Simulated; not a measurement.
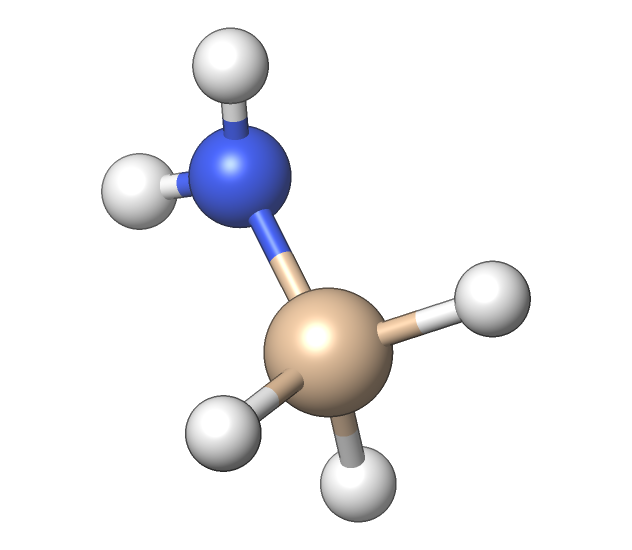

The picture comes from a calculation with the program.

Colours: silicon light orange, nitrogen blue, hydrogen white.

Identify the structure.

It has 7 atoms: 5 hydrogen, 1 nitrogen and 1 silicon (H₅NSi). This geometry has Cs symmetry. Coordination, clear cases only: 1 Si tetrahedral.

Timing: the PBE0-D4/def2-TZVP relaxation behind this (7 atoms in its input) needed 12 s of wall time on 4 threads of AMD EPYC 7R13. The host was shared with other jobs. The program was a development build.
